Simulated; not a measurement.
# Molecular dynamics of GaH2ClO (part 1 of 3)

System: GaH2ClO.
Method: RKS r2SCAN-D4/def2-SVP.

It belongs to a series of runs on one base structure; here: dynamics from the highest image of the converged band. Figures and captions count atoms from 1; the log counts them from 0 in places.

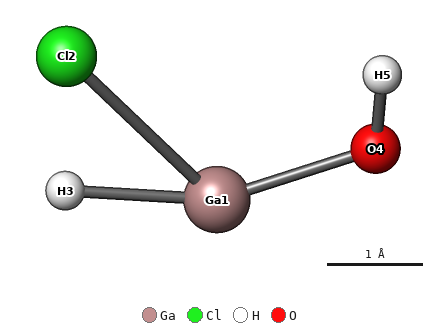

**Figure 1.** The starting structure (ball-and-stick view, seen at an oblique angle; atoms are numbered from 1 in the order of the input). Sticks mark near contacts. Bond lengths as drawn: Cl–Ga 2.53 Å, Ga–H 1.61 Å, Ga–O 1.77 Å and H–O 0.97 Å.

Key numbers:

| quantity | value |
| --- | --- |
| outcome | finished |
| mean temperature over the second half | 3070 K |
| trajectory | 200 steps, 100 fs |
| ensemble | nve |
| temperature in the input | 300.0 K |
| time step | 0.5 fs |
| potential energy (last step) | −66966.2400 eV |
| mean-field energy (last step) | −66966.2210 eV |
| largest force (length of the vector) (last step) | 4.129 eV/Å |
| hardware | 2 threads of Intel Xeon @ 2.50GHz (Skylake/Cascade Lake), 32 GiB of memory available, shared host |
| wall time | 5.2 min (CPU time 10 min) |
| peak memory | 0.15 GiB |

Remarks:

So short a trajectory is not equilibrated.

Input file:
```yaml
crystal:
  periodic: [false, false, false]
  atoms:
    - { symbol: Ga, position_ang: [0.324352, 0.028377, -0.678822] }
    - { symbol: Cl, position_ang: [0.962687, -0.221807, 1.757954] }
    - { symbol: H, position_ang: [1.675992, 0.174484, 0.192669] }
    - { symbol: O, position_ang: [-1.404413, -0.301592, -0.88443] }
    - { symbol: H, position_ang: [-1.851318, -0.526164, -0.053672] }
basis:
  gaussian: { orbitals: def2-SVP }
hamiltonian:
  xc: r2scan
  dispersion: d4
md:
  timestep: 0.5
  n_steps: 200
  ensemble: nve
  temperature: 300.0
  initial_velocities: maxwell_boltzmann
  seed: 2964
```

Launch command:
```bash
dft run input.yaml --threads 2 --pin off --max-ram 3072MiB --backend cpu --events-out ev --progress --plain --runs-dir out
```

The program's output:
```
Engine: dft, x86_64-unknown-linux-gnu
Functional definition: r2SCAN
  parameter k0 = 0.174
  parameter k1 = 0.065
  parameter a1 = 4.9479
  exchange = r2scan_x(k0 = k0, k1 = k1, a1 = a1)
  correlation = r2scan_c
809 factors; their error is unknown
mean field evaluation 1: about -66959.9807 eV, gradient 5.8e1 eV
mean field evaluation 2: about -66896.0773 eV, gradient 1.6e2 eV
mean field evaluation 4: about -66964.4623 eV, gradient 2.3e1 eV
mean field evaluation 8: about -66966.1026 eV, gradient 6.9e-2 eV
mean field evaluation 16: about -66966.0603 eV, gradient 6.9e-6 eV
mean field -66966.06032380 eV, -2460.9573256735 hartree, gradient 6.5e-6 eV, S^2 0.000000; 0 other end points of the search recorded, 0 dependent functions left out
the calculation of the forces begins
reference -66966.06033311 eV, -2460.9573260159 hartree; 29, 29 occupied and 45, 45 virtual orbitals, 809 factors
md step     0: t =     0.00 fs  T =   300.0 K  F+E_penalty+E_count = -66966.07977770 eV  E_kin = 0.116334 eV  conserved = -66965.96344370 eV  (29 SCF iters)
these checks for a lower state are left out or cut short: starts, cluster_reference, orbital_swaps, neighbouring_geometries, increment
809 factors; their error is unknown
mean field -66966.05863385 eV, -2460.9572635693 hartree, gradient 1.3e-5 eV, S^2 0.000000; 0 other end points of the search recorded, 0 dependent functions left out
the calculation of the forces begins
reference -66966.05864317 eV, -2460.9572639115 hartree; 29, 29 occupied and 45, 45 virtual orbitals, 809 factors
md step     1: t =     0.50 fs  T =   295.7 K  F+E_penalty+E_count = -66966.07808018 eV  E_kin = 0.114659 eV  conserved = -66965.96342109 eV  (32 SCF iters)
[... from here on the SCF iterations and repeated set-up lines of each step are left out, up to the last step ...]
md step     2: t =     1.00 fs  T =   283.5 K  F+E_penalty+E_count = -66966.07331185 eV  E_kin = 0.109944 eV  conserved = -66965.96336819 eV  (32 SCF iters)
md step     3: t =     1.50 fs  T =   265.6 K  F+E_penalty+E_count = -66966.06629388 eV  E_kin = 0.102993 eV  conserved = -66965.96330053 eV  (29 SCF iters)
md step     4: t =     2.00 fs  T =   244.6 K  F+E_penalty+E_count = -66966.05808213 eV  E_kin = 0.094847 eV  conserved = -66965.96323547 eV  (29 SCF iters)
md step     5: t =     2.50 fs  T =   223.1 K  F+E_penalty+E_count = -66966.04969857 eV  E_kin = 0.086514 eV  conserved = -66965.96318507 eV  (29 SCF iters)
md step     6: t =     3.00 fs  T =   203.2 K  F+E_penalty+E_count = -66966.04193787 eV  E_kin = 0.078784 eV  conserved = -66965.96315369 eV  (29 SCF iters)
md step     7: t =     3.50 fs  T =   186.1 K  F+E_penalty+E_count = -66966.03529693 eV  E_kin = 0.072159 eV  conserved = -66965.96313773 eV  (29 SCF iters)
md step     8: t =     4.00 fs  T =   172.5 K  F+E_penalty+E_count = -66966.03003362 eV  E_kin = 0.066906 eV  conserved = -66965.96312744 eV  (29 SCF iters)
md step     9: t =     4.50 fs  T =   163.0 K  F+E_penalty+E_count = -66966.02631730 eV  E_kin = 0.063205 eV  conserved = -66965.96311209 eV  (29 SCF iters)
md step    10: t =     5.00 fs  T =   158.1 K  F+E_penalty+E_count = -66966.02439464 eV  E_kin = 0.061309 eV  conserved = -66965.96308569 eV  (29 SCF iters)
md step    11: t =     5.50 fs  T =   158.9 K  F+E_penalty+E_count = -66966.02468006 eV  E_kin = 0.061628 eV  conserved = -66965.96305162 eV  (29 SCF iters)
md step    12: t =     6.00 fs  T =   166.8 K  F+E_penalty+E_count = -66966.02770230 eV  E_kin = 0.064680 eV  conserved = -66965.96302238 eV  (29 SCF iters)
md step    13: t =     6.50 fs  T =   182.8 K  F+E_penalty+E_count = -66966.03390963 eV  E_kin = 0.070895 eV  conserved = -66965.96301441 eV  (29 SCF iters)
md step    14: t =     7.00 fs  T =   207.3 K  F+E_penalty+E_count = -66966.04342065 eV  E_kin = 0.080382 eV  conserved = -66965.96303870 eV  (29 SCF iters)
md step    15: t =     7.50 fs  T =   239.2 K  F+E_penalty+E_count = -66966.05585951 eV  E_kin = 0.092765 eV  conserved = -66965.96309411 eV  (29 SCF iters)
md step    16: t =     8.00 fs  T =   276.5 K  F+E_penalty+E_count = -66966.07037620 eV  E_kin = 0.107208 eV  conserved = -66965.96316795 eV  (29 SCF iters)
md step    17: t =     8.50 fs  T =   316.2 K  F+E_penalty+E_count = -66966.08584665 eV  E_kin = 0.122605 eV  conserved = -66965.96324179 eV  (29 SCF iters)
md step    18: t =     9.00 fs  T =   355.5 K  F+E_penalty+E_count = -66966.10115466 eV  E_kin = 0.137855 eV  conserved = -66965.96329992 eV  (32 SCF iters)
md step    19: t =     9.50 fs  T =   392.2 K  F+E_penalty+E_count = -66966.11543604 eV  E_kin = 0.152100 eV  conserved = -66965.96333651 eV  (29 SCF iters)
md step    20: t =    10.00 fs  T =   425.1 K  F+E_penalty+E_count = -66966.12820504 eV  E_kin = 0.164857 eV  conserved = -66965.96334808 eV  (32 SCF iters)
md step    21: t =    10.50 fs  T =   454.0 K  F+E_penalty+E_count = -66966.13939512 eV  E_kin = 0.176061 eV  conserved = -66965.96333427 eV  (32 SCF iters)
md step    22: t =    11.00 fs  T =   479.8 K  F+E_penalty+E_count = -66966.14935741 eV  E_kin = 0.186064 eV  conserved = -66965.96329304 eV  (32 SCF iters)
md step    23: t =    11.50 fs  T =   504.6 K  F+E_penalty+E_count = -66966.15887779 eV  E_kin = 0.195657 eV  conserved = -66965.96322072 eV  (32 SCF iters)
md step    24: t =    12.00 fs  T =   531.5 K  F+E_penalty+E_count = -66966.16921588 eV  E_kin = 0.206102 eV  conserved = -66965.96311438 eV  (31 SCF iters)
md step    25: t =    12.50 fs  T =   565.1 K  F+E_penalty+E_count = -66966.18212422 eV  E_kin = 0.219145 eV  conserved = -66965.96297919 eV  (32 SCF iters)
md step    26: t =    13.00 fs  T =   611.0 K  F+E_penalty+E_count = -66966.19976482 eV  E_kin = 0.236934 eV  conserved = -66965.96283093 eV  (32 SCF iters)
md step    27: t =    13.50 fs  T =   675.0 K  F+E_penalty+E_count = -66966.22446456 eV  E_kin = 0.261766 eV  conserved = -66965.96269866 eV  (31 SCF iters)
md step    28: t =    14.00 fs  T =   762.5 K  F+E_penalty+E_count = -66966.25829195 eV  E_kin = 0.295674 eV  conserved = -66965.96261825 eV  (31 SCF iters)
md step    29: t =    14.50 fs  T =   876.6 K  F+E_penalty+E_count = -66966.30253701 eV  E_kin = 0.339915 eV  conserved = -66965.96262223 eV  (30 SCF iters)
md step    30: t =    15.00 fs  T =  1017.4 K  F+E_penalty+E_count = -66966.35724602 eV  E_kin = 0.394519 eV  conserved = -66965.96272729 eV  (31 SCF iters, 3 dispersion substeps)
md step    31: t =    15.50 fs  T =  1181.3 K  F+E_penalty+E_count = -66966.42099058 eV  E_kin = 0.458065 eV  conserved = -66965.96292544 eV  (31 SCF iters, 3 dispersion substeps)
md step    32: t =    16.00 fs  T =  1361.1 K  F+E_penalty+E_count = -66966.49099933 eV  E_kin = 0.527816 eV  conserved = -66965.96318351 eV  (31 SCF iters, 3 dispersion substeps)
md step    33: t =    16.50 fs  T =  1547.8 K  F+E_penalty+E_count = -66966.56366251 eV  E_kin = 0.600211 eV  conserved = -66965.96345196 eV  (30 SCF iters, 3 dispersion substeps)
md step    34: t =    17.00 fs  T =  1731.9 K  F+E_penalty+E_count = -66966.63526478 eV  E_kin = 0.671581 eV  conserved = -66965.96368411 eV  (31 SCF iters, 3 dispersion substeps)
md step    35: t =    17.50 fs  T =  1905.3 K  F+E_penalty+E_count = -66966.70269366 eV  E_kin = 0.738847 eV  conserved = -66965.96384656 eV  (31 SCF iters, 3 dispersion substeps)
md step    36: t =    18.00 fs  T =  2063.0 K  F+E_penalty+E_count = -66966.76392850 eV  E_kin = 0.799998 eV  conserved = -66965.96393009 eV  (29 SCF iters, 3 dispersion substeps)
md step    37: t =    18.50 fs  T =  2202.9 K  F+E_penalty+E_count = -66966.81818444 eV  E_kin = 0.854240 eV  conserved = -66965.96394474 eV  (29 SCF iters, 3 dispersion substeps)
md step    38: t =    19.00 fs  T =  2325.6 K  F+E_penalty+E_count = -66966.86574879 eV  E_kin = 0.901837 eV  conserved = -66965.96391169 eV  (28 SCF iters, 3 dispersion substeps)
md step    39: t =    19.50 fs  T =  2433.8 K  F+E_penalty+E_count = -66966.90763076 eV  E_kin = 0.943773 eV  conserved = -66965.96385776 eV  (30 SCF iters, 3 dispersion substeps)
md step    40: t =    20.00 fs  T =  2530.7 K  F+E_penalty+E_count = -66966.94514701 eV  E_kin = 0.981343 eV  conserved = -66965.96380376 eV  (30 SCF iters, 3 dispersion substeps)
md step    41: t =    20.50 fs  T =  2619.6 K  F+E_penalty+E_count = -66966.97957330 eV  E_kin = 1.015811 eV  conserved = -66965.96376182 eV  (30 SCF iters, 3 dispersion substeps)
md step    42: t =    21.00 fs  T =  2703.1 K  F+E_penalty+E_count = -66967.01194686 eV  E_kin = 1.048212 eV  conserved = -66965.96373436 eV  (28 SCF iters, 3 dispersion substeps)
md step    43: t =    21.50 fs  T =  2783.3 K  F+E_penalty+E_count = -66967.04302953 eV  E_kin = 1.079312 eV  conserved = -66965.96371720 eV  (28 SCF iters, 3 dispersion substeps)
md step    44: t =    22.00 fs  T =  2861.7 K  F+E_penalty+E_count = -66967.07339205 eV  E_kin = 1.109695 eV  conserved = -66965.96369722 eV  (28 SCF iters, 3 dispersion substeps)
md step    45: t =    22.50 fs  T =  2939.6 K  F+E_penalty+E_count = -66967.10359805 eV  E_kin = 1.139933 eV  conserved = -66965.96366546 eV  (27 SCF iters, 3 dispersion substeps)
md step    46: t =    23.00 fs  T =  3019.0 K  F+E_penalty+E_count = -66967.13433918 eV  E_kin = 1.170715 eV  conserved = -66965.96362423 eV  (28 SCF iters, 3 dispersion substeps)
md step    47: t =    23.50 fs  T =  3101.8 K  F+E_penalty+E_count = -66967.16641383 eV  E_kin = 1.202830 eV  conserved = -66965.96358413 eV  (27 SCF iters, 3 dispersion substeps)
md step    48: t =    24.00 fs  T =  3190.0 K  F+E_penalty+E_count = -66967.20057041 eV  E_kin = 1.237012 eV  conserved = -66965.96355858 eV  (28 SCF iters, 3 dispersion substeps)
md step    49: t =    24.50 fs  T =  3284.7 K  F+E_penalty+E_count = -66967.23728381 eV  E_kin = 1.273722 eV  conserved = -66965.96356195 eV  (27 SCF iters, 3 dispersion substeps)
md step    50: t =    25.00 fs  T =  3385.8 K  F+E_penalty+E_count = -66967.27654416 eV  E_kin = 1.312945 eV  conserved = -66965.96359867 eV  (26 SCF iters, 3 dispersion substeps)
md step    51: t =    25.50 fs  T =  3492.0 K  F+E_penalty+E_count = -66967.31779916 eV  E_kin = 1.354140 eV  conserved = -66965.96365886 eV  (28 SCF iters, 3 dispersion substeps)
md step    52: t =    26.00 fs  T =  3601.0 K  F+E_penalty+E_count = -66967.36010622 eV  E_kin = 1.396381 eV  conserved = -66965.96372503 eV  (28 SCF iters, 3 dispersion substeps)
md step    53: t =    26.50 fs  T =  3709.9 K  F+E_penalty+E_count = -66967.40239742 eV  E_kin = 1.438615 eV  conserved = -66965.96378259 eV  (28 SCF iters, 3 dispersion substeps)
md step    54: t =    27.00 fs  T =  3816.3 K  F+E_penalty+E_count = -66967.44370217 eV  E_kin = 1.479876 eV  conserved = -66965.96382666 eV  (28 SCF iters, 3 dispersion substeps)
md step    55: t =    27.50 fs  T =  3918.1 K  F+E_penalty+E_count = -66967.48322390 eV  E_kin = 1.519361 eV  conserved = -66965.96386256 eV  (28 SCF iters, 3 dispersion substeps)
md step    56: t =    28.00 fs  T =  4013.5 K  F+E_penalty+E_count = -66967.52026529 eV  E_kin = 1.556366 eV  conserved = -66965.96389944 eV  (28 SCF iters, 3 dispersion substeps)
md step    57: t =    28.50 fs  T =  4100.6 K  F+E_penalty+E_count = -66967.55407342 eV  E_kin = 1.590125 eV  conserved = -66965.96394830 eV  (29 SCF iters, 3 dispersion substeps)
md step    58: t =    29.00 fs  T =  4176.8 K  F+E_penalty+E_count = -66967.58367995 eV  E_kin = 1.619668 eV  conserved = -66965.96401232 eV  (28 SCF iters, 3 dispersion substeps)
md step    59: t =    29.50 fs  T =  4238.9 K  F+E_penalty+E_count = -66967.60784214 eV  E_kin = 1.643755 eV  conserved = -66965.96408736 eV  (30 SCF iters, 3 dispersion substeps)
md step    60: t =    30.00 fs  T =  4283.2 K  F+E_penalty+E_count = -66967.62511144 eV  E_kin = 1.660951 eV  conserved = -66965.96416011 eV  (30 SCF iters, 3 dispersion substeps)
md step    61: t =    30.50 fs  T =  4306.1 K  F+E_penalty+E_count = -66967.63404058 eV  E_kin = 1.669827 eV  conserved = -66965.96421322 eV  (29 SCF iters, 3 dispersion substeps)
md step    62: t =    31.00 fs  T =  4304.6 K  F+E_penalty+E_count = -66967.63346092 eV  E_kin = 1.669229 eV  conserved = -66965.96423180 eV  (29 SCF iters, 3 dispersion substeps)
md step    63: t =    31.50 fs  T =  4277.0 K  F+E_penalty+E_count = -66967.62273059 eV  E_kin = 1.658525 eV  conserved = -66965.96420586 eV  (30 SCF iters, 3 dispersion substeps)
md step    64: t =    32.00 fs  T =  4223.4 K  F+E_penalty+E_count = -66967.60188238 eV  E_kin = 1.637741 eV  conserved = -66965.96414103 eV  (27 SCF iters, 3 dispersion substeps)
md step    65: t =    32.50 fs  T =  4145.4 K  F+E_penalty+E_count = -66967.57155751 eV  E_kin = 1.607504 eV  conserved = -66965.96405375 eV  (28 SCF iters, 3 dispersion substeps)
md step    66: t =    33.00 fs  T =  4045.6 K  F+E_penalty+E_count = -66967.53275771 eV  E_kin = 1.568790 eV  conserved = -66965.96396729 eV  (29 SCF iters, 3 dispersion substeps)
md step    67: t =    33.50 fs  T =  3926.6 K  F+E_penalty+E_count = -66967.48654041 eV  E_kin = 1.522649 eV  conserved = -66965.96389110 eV  (28 SCF iters, 3 dispersion substeps)
md step    68: t =    34.00 fs  T =  3790.9 K  F+E_penalty+E_count = -66967.43385450 eV  E_kin = 1.470029 eV  conserved = -66965.96382548 eV  (28 SCF iters, 3 dispersion substeps)
md step    69: t =    34.50 fs  T =  3640.7 K  F+E_penalty+E_count = -66967.37554978 eV  E_kin = 1.411791 eV  conserved = -66965.96375901 eV  (28 SCF iters, 3 dispersion substeps)
md step    70: t =    35.00 fs  T =  3478.4 K  F+E_penalty+E_count = -66967.31254646 eV  E_kin = 1.348868 eV  conserved = -66965.96367851 eV  (26 SCF iters, 3 dispersion substeps)
md step    71: t =    35.50 fs  T =  3307.2 K  F+E_penalty+E_count = -66967.24603555 eV  E_kin = 1.282460 eV  conserved = -66965.96357590 eV  (27 SCF iters, 3 dispersion substeps)
md step    72: t =    36.00 fs  T =  3131.0 K  F+E_penalty+E_count = -66967.17757815 eV  E_kin = 1.214123 eV  conserved = -66965.96345504 eV  (27 SCF iters, 3 dispersion substeps)
md step    73: t =    36.50 fs  T =  2954.5 K  F+E_penalty+E_count = -66967.10903169 eV  E_kin = 1.145702 eV  conserved = -66965.96332986 eV  (27 SCF iters, 3 dispersion substeps)
md step    74: t =    37.00 fs  T =  2782.8 K  F+E_penalty+E_count = -66967.04233206 eV  E_kin = 1.079117 eV  conserved = -66965.96321553 eV  (26 SCF iters, 3 dispersion substeps)
md step    75: t =    37.50 fs  T =  2620.4 K  F+E_penalty+E_count = -66966.97924339 eV  E_kin = 1.016119 eV  conserved = -66965.96312402 eV  (26 SCF iters, 3 dispersion substeps)
md step    76: t =    38.00 fs  T =  2470.7 K  F+E_penalty+E_count = -66966.92116635 eV  E_kin = 0.958106 eV  conserved = -66965.96306051 eV  (27 SCF iters, 3 dispersion substeps)
md step    77: t =    38.50 fs  T =  2336.5 K  F+E_penalty+E_count = -66966.86905503 eV  E_kin = 0.906033 eV  conserved = -66965.96302222 eV  (27 SCF iters, 3 dispersion substeps)
md step    78: t =    39.00 fs  T =  2218.9 K  F+E_penalty+E_count = -66966.82346514 eV  E_kin = 0.860464 eV  conserved = -66965.96300126 eV  (28 SCF iters, 3 dispersion substeps)
md step    79: t =    39.50 fs  T =  2119.0 K  F+E_penalty+E_count = -66966.78469804 eV  E_kin = 0.821715 eV  conserved = -66965.96298304 eV  (29 SCF iters, 3 dispersion substeps)
md step    80: t =    40.00 fs  T =  2037.3 K  F+E_penalty+E_count = -66966.75299389 eV  E_kin = 0.790033 eV  conserved = -66965.96296050 eV  (28 SCF iters, 3 dispersion substeps)
md step    81: t =    40.50 fs  T =  1974.6 K  F+E_penalty+E_count = -66966.72866114 eV  E_kin = 0.765728 eV  conserved = -66965.96293288 eV  (29 SCF iters, 3 dispersion substeps)
md step    82: t =    41.00 fs  T =  1932.0 K  F+E_penalty+E_count = -66966.71209318 eV  E_kin = 0.749185 eV  conserved = -66965.96290811 eV  (29 SCF iters, 3 dispersion substeps)
md step    83: t =    41.50 fs  T =  1910.2 K  F+E_penalty+E_count = -66966.70364974 eV  E_kin = 0.740751 eV  conserved = -66965.96289853 eV  (28 SCF iters, 3 dispersion substeps)
md step    84: t =    42.00 fs  T =  1909.7 K  F+E_penalty+E_count = -66966.70346892 eV  E_kin = 0.740555 eV  conserved = -66965.96291377 eV  (29 SCF iters, 3 dispersion substeps)
md step    85: t =    42.50 fs  T =  1929.9 K  F+E_penalty+E_count = -66966.71132372 eV  E_kin = 0.748370 eV  conserved = -66965.96295358 eV  (29 SCF iters, 3 dispersion substeps)
md step    86: t =    43.00 fs  T =  1969.2 K  F+E_penalty+E_count = -66966.72662406 eV  E_kin = 0.763617 eV  conserved = -66965.96300731 eV  (28 SCF iters, 3 dispersion substeps)
md step    87: t =    43.50 fs  T =  2025.7 K  F+E_penalty+E_count = -66966.74857459 eV  E_kin = 0.785516 eV  conserved = -66965.96305820 eV  (28 SCF iters, 3 dispersion substeps)
```
